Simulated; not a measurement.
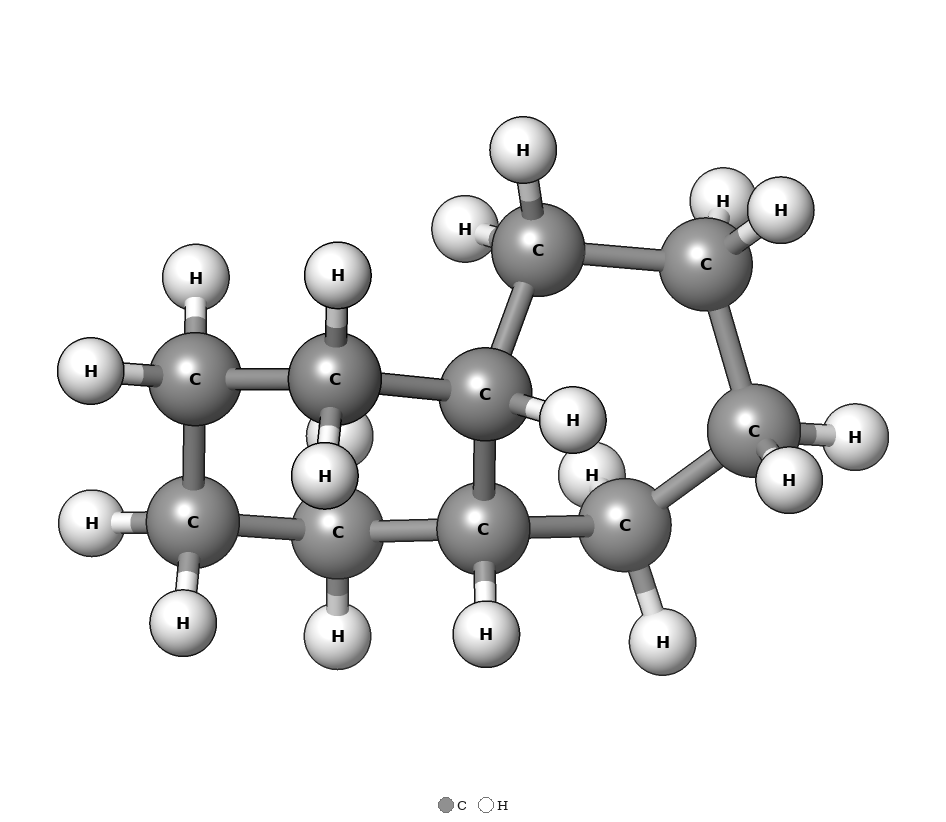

The computed structure is the end point of a PBE-D4/def2-SVP optimisation. No frequency run is at hand to confirm it as a minimum. Method: RKS PBE-D4/def2-SVP.

### Give the dipole moment at this level.

0.09 D.

### What is the dispersion correction?

−77.9 kJ/mol.

Cost: the run behind this (28 atoms in its input) took 16 s of wall time on one NVIDIA H100 GPU, with 4 threads of AMD EPYC 7R13. The host and GPU were shared, so the time is rough. The program was a development build.
